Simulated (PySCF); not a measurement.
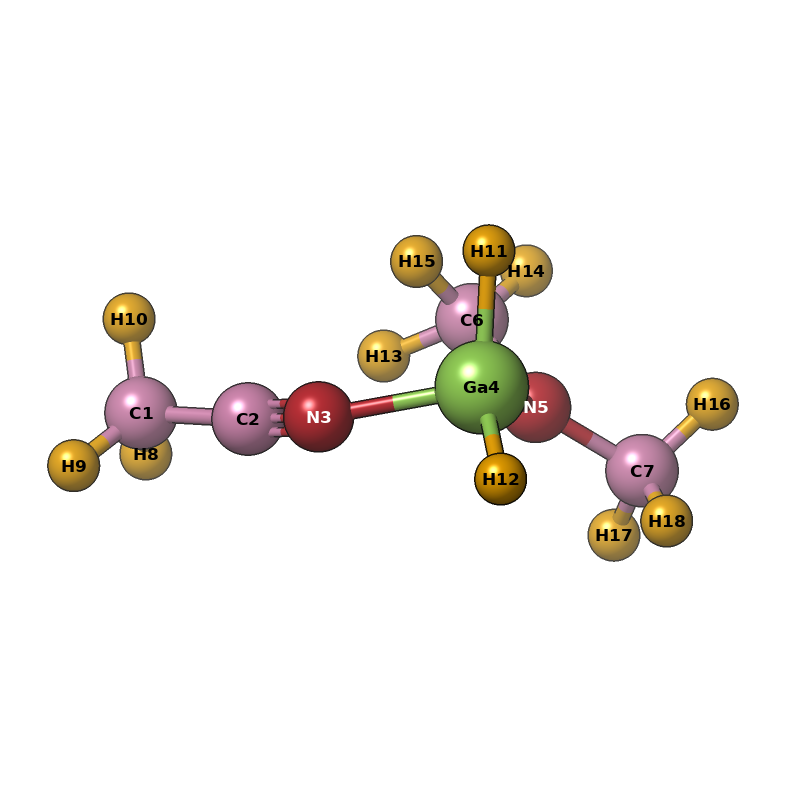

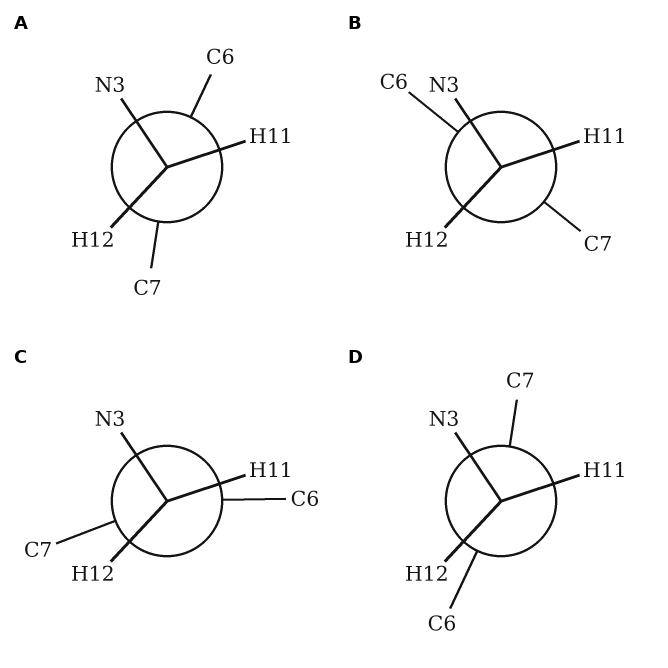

Depth is shown by fading: the farther an atom, the more it takes the colour of the background. Bonds that would overlap in a projection are set slightly apart. Geometry: a frame of a GFN2-xTB molecular-dynamics simulation, not a minimum.

Q: Which Newman projection shows the view along Ga4–N5, with Ga4 in front?

A: A. The torsion angle N3–Ga4–N5–C6 is 59°, synclinal (gauche).

The PBE0/pcSseg-1 NMR shielding run behind this (18 atoms in its input) took 86 s of wall time on one thread (processor not recorded).
